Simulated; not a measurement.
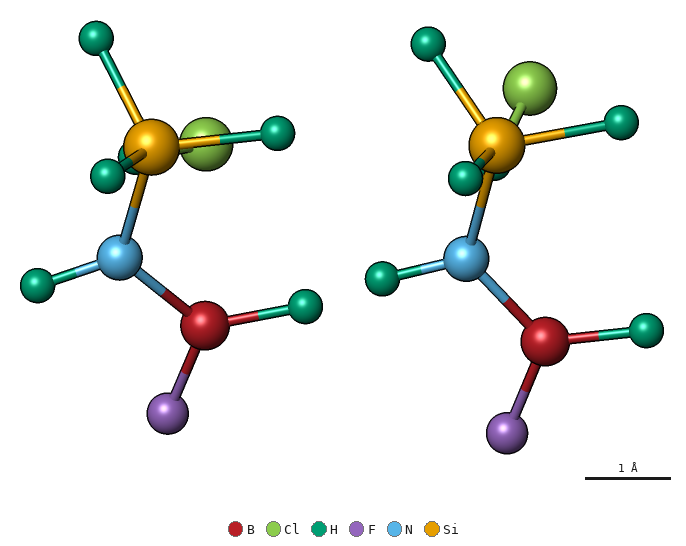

Two geometries of BSiNH6ClF, drawn at one scale. One is the start of a relaxation, the other its converged end. A ball-and-stick model, seen from a free direction.

Computed with RKS PBE-D4/def2-SVP. Set-up: no spin polarisation; force threshold 0.03 eV/Å; at most 50 steps.

Which of the two is the end point?

The right one is the relaxed one. The run was meant to prepare an end point of a later path (reaction) calculation, from a guessed geometry; whether the relaxed structure still is that end point isn't judged here. The energy falls by 16.4 kJ/mol in 11 accepted moves (12 points after the start). The largest force component goes from 1.7 to 0.016 eV/Å. The line search rejected the trial step at point 7 of the run, counted from 0. The forces were under the threshold at step 8 (counted from 0), but the run went on from there. The Cl atom moves most after the best rigid fit: 0.76 Å. By element the largest moves are Cl 0.76 Å, H 0.37 Å, F 0.32 Å, B 0.24 Å, Si 0.16 Å, N 0.15 Å. Some distances before and after: B–N 1.490 → 1.424 Å, Cl–H 1.339 → 1.316 Å, N–Si 1.773 → 1.787 Å, B–H 1.210 → 1.215 Å. The run took 16 s on 4 threads of AMD EPYC 7R32 (Zen 2), with other jobs on the host, peak memory 0.2 GiB.

Limits of the set-up: the start holds two separate molecules, 2.3 Å apart at their closest, whose relative position is a soft coordinate.
